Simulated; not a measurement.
# One crystal, many levels of theory: Al5GaP6 (zincblende [001] superlattice), part 2 of 2

What gap does each level of theory give for Al5GaP6 (zincblende [001] superlattice), and in what time?

Density functionals, hybrids and G0W0, plane waves, PAW. Known limits of the many-body steps: finite bands, screening cutoff and k mesh; no spin-orbit coupling in G0W0; d shells not analysed.

So far. Step 3 (PBEsol+SOC on the 6×6×2 mesh): Over mesh and listed points the gap is 1.416 eV, direct, at k = Γ. PBEsol+SOC against PBEsol: 1.416 − 1.438 = −0.022 eV, with the same mesh, set of files (read in its fully relativistic form for the spin-orbit run) and cutoff, and both edges at the same k points.

## 5. G0W0@PBEsol, 4×4×2 mesh, 1021 empty bands, screening to 150 eV, PAW set soft_1 files

G0W0 replaces the xc potential by a self-energy built once from the orbitals of the start. Levels are corrected in the window of bands that the input names, at points of the mesh.

This step: G0W0 on PBEsol, plane waves, PAW; PAW set soft_1.

Input file input.yaml:

```yaml
crystal:
  lattice:
    - [3.8672889791, 0.0, 0.0]
    - [0.0, 3.8672899661, 0.0]
    - [0.0, 0.0, 16.3767280528]
  atoms:
    - { symbol: Ga, position: [0.0, 0.0, 0.0416550685] }
    - { symbol: P, position: [0.5, 0.0, 0.1246130322] }
    - { symbol: Al, position: [0.5, 0.5, 0.2077686445] }
    - { symbol: P, position: [0.0, 0.5, 0.2911913657] }
    - { symbol: Al, position: [0.0, 0.0, 0.3746771601] }
    - { symbol: P, position: [0.5, 0.0, 0.4581695879] }
    - { symbol: Al, position: [0.5, 0.5, 0.5416552581] }
    - { symbol: P, position: [0.0, 0.5, 0.625140945] }
    - { symbol: Al, position: [0.0, 0.0, 0.7086332974] }
    - { symbol: P, position: [0.5, 0.0, 0.7921190577] }
    - { symbol: Al, position: [0.5, 0.5, 0.875541765] }
    - { symbol: P, position: [0.0, 0.5, 0.9586972305] }
kpoints:
  mp_grid: { grid: [4, 4, 2] }
hamiltonian:
  xc: pbesol
  pseudopotentials: { kind: paw, paw: { folder: soft_1 }, xc_functional: pbe }
scf:
  occupations: { method: fixed }
gw:
  n_empty_bands: 1021
  ecut_chi: 150.0
  qp_bands: [v4, c4]
  qp_kpoints: band_edges
  screening: { model: contour_deformation }
```

Launch:

```console
$ dft run input.yaml --threads 3 --pin off --max-ram 92160MiB --backend cuda --events-out ev --progress --plain --runs-dir out --devices 1 --max-vram 13GiB
```

Numbers of over 12 decimals in the logs are rounded to 6 here.

Output:

```text
[...]
GPUs: using 1 of 1 available (devices: 1).
[...]
GPU FFT provider: cuFFT
GPU libraries: cuBLAS 13.8.2, cuFFT 12.4.0, cuSOLVER 12.3.4
Crystal: 12 atoms, lattice volume = 244.929 Å³
Basis set: ecut = 420 eV, 4831 PW (Γ)
Bands: 41, of which v1, the nominal top of the filled ones, is band 29 counted from 1 (28 counted from 0)
Symmetry: 8 space group operations
[...]
k-points: 12 of 32
[...]
0    33      7.5076    -6.3397    -3.9669   -10.5614  0.7832     7.7631     7.7624  root
[...]
11    30      7.1666    -5.7234    -3.7650    -9.6358  0.7859     7.3142     7.3139  root
    11    31      7.1666    -5.7234    -3.7650    -9.6358  0.7859     7.3142     7.3139  root
    11    32      7.3596    -6.0815    -3.7890   -10.0071  0.7864     7.4964     7.4961  root
    11    33      7.3596    -6.0815    -3.7890   -10.0071  0.7864     7.4964     7.4961  root
[key lines of the parts left out:]
SCF converged after 9 iterations
Free energy (F): -10812.515150 eV
Fermi energy:    5.294441 eV
```

The job ended after 54 s (1 × NVIDIA H100 80GB HBM3 (shared by 6 runs) with 3 threads of AMD EPYC 7R13 (Zen 3), shared host; peak memory 4.2 GiB).

Numbers from this step:

```
bands summed                                    : 1050
RPA ε∞ on this mesh (eigenvalues)               : 8.268, 10.09, 10.09
plane waves in the screening matrix             : 1021
G0W0 gap over the corrected points              : 2.233 eV
k of the valence top                            : 0, 0, 0
k of the conduction bottom                      : -0.5, -0.5, 0
starting gap on the mesh                        : 1.427 eV
Z at the valence top                            : 0.7627
Z at the conduction bottom                      : 0.7906
least direct G0W0 gap over the corrected points : 2.247 eV
```

Over 7 of 12 irreducible mesh points the G0W0 gap is 2.233 eV, from k = Γ to k = (-0.500, -0.500, 0.000). The PBEsol gap of this run on the mesh is 1.427 eV. Other states bound it: the two that bound the G0W0 gap lie 1.441 eV apart in PBEsol, so state for state the correction is 2.233 − 1.441 = +0.792 eV, while gap against gap it is 2.233 − 1.427 = +0.806 eV. The program's warnings for this run: structure snapped to symmetry.

## 6. All levels together

Each gap is the least one over the points named; times are wall times on shared hosts, not benchmarks. A G0W0 time includes the run's own self-consistent start. Runs with listed points see these and the mesh alone, so an edge that moves elsewhere is missed. Rows marked * are further runs, not shown as steps, whose inputs differ from the G0W0 step on the same start in the columns given; solver thresholds can differ too. Symmetry makes (0.500, 0.500, 0.000) and (-0.500, -0.500, 0.000) one point.

```
       level   mesh       files, cutoff  bands summed, screening                           points  gap (eV)  valence top        conduction bottom  least direct gap (eV)  time
      PBEsol  6×6×2  soft_1 PAW, 420 eV                        -                    mesh and path     1.438            Γ                        Γ                  1.438  12 s
  PBEsol+SOC  6×6×2  soft_1 PAW, 420 eV                        -           mesh and listed points     1.416            Γ                        Γ                  1.416  12 s
       HSE06  4×4×2  soft_1 PAW, 420 eV                        -           mesh and listed points     2.252            Γ    (0.500, 0.500, 0.000)                  2.257  35 s
G0W0@PBEsol*  4×4×2  soft_1 PAW, 420 eV               287, 60 eV  7 of 12 irreducible mesh points     1.989            Γ  (-0.500, -0.500, 0.000)                  1.999  21 s
 G0W0@PBEsol  4×4×2  soft_1 PAW, 420 eV             1050, 150 eV  7 of 12 irreducible mesh points     2.233            Γ  (-0.500, -0.500, 0.000)                  2.247  54 s
```

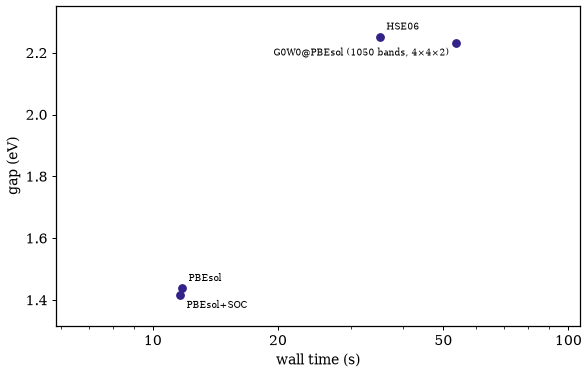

Gap against wall time for the runs shown as steps.

## 7. Outcome

```
PBEsol, over mesh and path                                            : 1.438 eV
PBEsol+SOC, over mesh and listed points                               : 1.416 eV
HSE06, over mesh and listed points                                    : 2.252 eV
G0W0@PBEsol (1050 bands, 4×4×2), over 7 of 12 irreducible mesh points : 2.233 eV
known limits                                                          : finite bands, screening cutoff and k mesh; no spin-orbit coupling in G0W0; d shells not analysed
```

**Reading.** The rows run from 1.416 eV (PBEsol+SOC) to 2.252 eV (HSE06). They differ in mesh, bands and screening cutoff of G0W0 and the points over which the gap was sought as well as in level, so only pairs that share these are like for like. PBEsol+SOC against PBEsol: 1.416 − 1.438 = −0.022 eV, with the same mesh, set of files (read in its fully relativistic form for the spin-orbit run) and cutoff, and both edges at the same k points. The spin-orbit run sees mesh and listed points alone, so its gap is an upper bound: the coupling can move an edge off these points, the more so as this crystal has no centre of inversion, and the change over the zone, its sign included where it is small, is not known. G0W0@PBEsol (1050 bands, 4×4×2) moves the gap of its own start on the mesh by 2.233 − 1.427 = +0.806 eV, with other states at the edges (they lie 1.441 eV apart at the start). Both edges that PBEsol shows over mesh and path lie at k points where levels were corrected. G0W0 has the conduction bottom at another k point than that. Levels at other points were not corrected, so a lower G0W0 gap elsewhere in the zone is not ruled out. What spin-orbit coupling does to the G0W0 levels was not computed, so no sum with the G0W0 gap is formed. For G0W0@PBEsol: from 287 bands and 60 eV to 1050 bands and 150 eV the gap moves by 2.233 − 1.989 = +0.244 eV; bands and screening cutoff rise together, so their parts are not told apart. Two runs can't test a law of convergence, so the limit is not known. For G0W0@PBEsol (1050 bands, 4×4×2): the program's warnings for this run: structure snapped to symmetry. For the further run with 287 bands on the 4×4×2 mesh, the program warns: structure snapped to symmetry. The G0W0 runs are scalar-relativistic. One-shot GW is known to converge slowly in bands for compounds with shallow d shells. The cell holds Ga; the filling of the d shell and its place against the gap were not analysed here. No pair of G0W0 runs that differ in the mesh alone is shown (4×4×2 is a supercell whose nearest images lie 15 Å apart), so the error from the mesh is not known here. G0W0 is shown with one set of atomic data (soft_1 PAW), so the error from the files is not known here.

[Paths, hosts, dates, memory and timing lines, banners, echoed tables and standing remarks are left out of the program output.]

[Logs are printed without paths, hosts, clocks, repeated set-up lines and the standing remarks that a program may print on its own settings, such as how far it seeks lower states.]

[Runs of the session that timed out or met a known fault of the program may be left out.]

[Cells called generated may have been cut or substituted from an entry of the Crystallography Open Database or the Materials Project.]

[Hosts, paths, dates, database ids (printed as entryN), source tags and the programs' standing remarks are cut or masked in the printed files.]

[Where an RPA ε∞ is given, it is that of the G0W0 mesh and is not shown converged in it. Names of k-points follow the symmetry that the program found, which can be lower than the space group named. Band edges on a path are those of the sampled points; other points can move an edge, and change direct to indirect where valleys lie close.]

[Hybrid gaps are those of their k-mesh and are not shown converged in it.]
